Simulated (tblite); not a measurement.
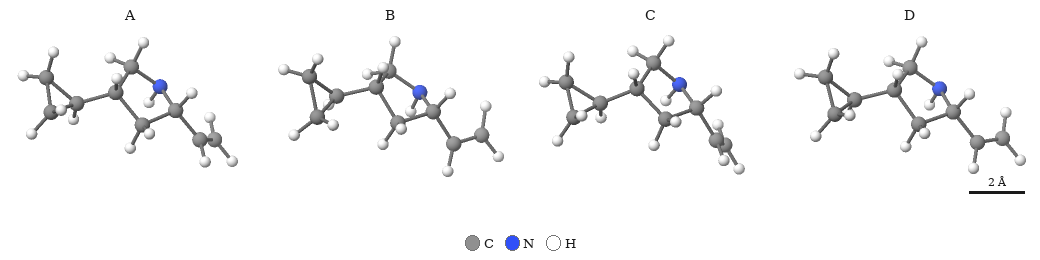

4 geometries from one relaxation of C9H15N, in shuffled order. A ball-and-stick model, seen at a tilt.

Computed with GFN2-xTB geometry optimisation, gas phase (tblite 0.8.0). 

> Put them in the order of the run, from the start to the converged end.

B, D, A, C. They are steps 0, 62, 112, 188, at +21.8 kcal/mol, +1.44 kcal/mol, +0.38 kcal/mol relative to the last. The largest move after the best rigid fit is that of an H atom, 1.58 Å. Largest moves by element: H 1.58 Å, C 0.85 Å, N 0.33 Å. Among the contacts that change: C–H 1.133 → 1.079 Å, H–N 1.061 → 1.017 Å, C–C 1.359 → 1.320 Å, C–C 1.518 → 1.552 Å. Among the angles between lasting bonds that change: C–C–C 114.5° → 125.4°, C–C–H 123.1° → 114.0°, C–C–N 105.5° → 114.5°. Among other motions, torsion angles change about C–C by about 40°, C–C by about 35°, C–C by about 30°. Over 188 geometry steps the energy falls by 21.8 kcal/mol.
